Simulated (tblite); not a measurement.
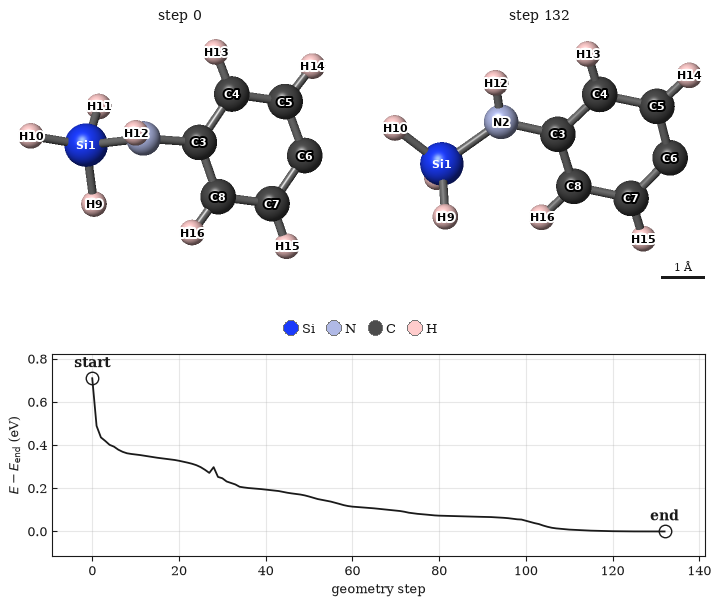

First and last geometry of a relaxation of C₆H₈NSi (multiplicity 2), with the history of the run. Style: ball-and-stick. Shown face on.

Level of theory: GFN2-xTB geometry optimisation, gas phase in tblite 0.8.0. 

What do the curves and the structures tell?

Answer. It converged. Over 132 geometry steps the energy falls by 0.710 eV. H11 moves most after the best rigid fit: 1.74 Å. By element the largest moves are H 1.74 Å, N 0.76 Å, C 0.66 Å, Si 0.54 Å. Near-neighbour distances that change, for instance: Si1–N2 1.827 → 1.729 Å, N2–C3 1.433 → 1.382 Å, C6–C7 1.390 → 1.364 Å, Si1–H10 1.435 → 1.461 Å. Among the angles between lasting bonds that change: Si1–N2–C3 113.6° → 128.7°, C3–N2–H12 123.9° → 112.6°, N2–Si1–H10 112.6° → 103.1°. Among other motions, torsion angles change about N2–C3 by about 80°. Cost: 0.74 s on 1 thread of Arm Neoverse V2, on a shared host.
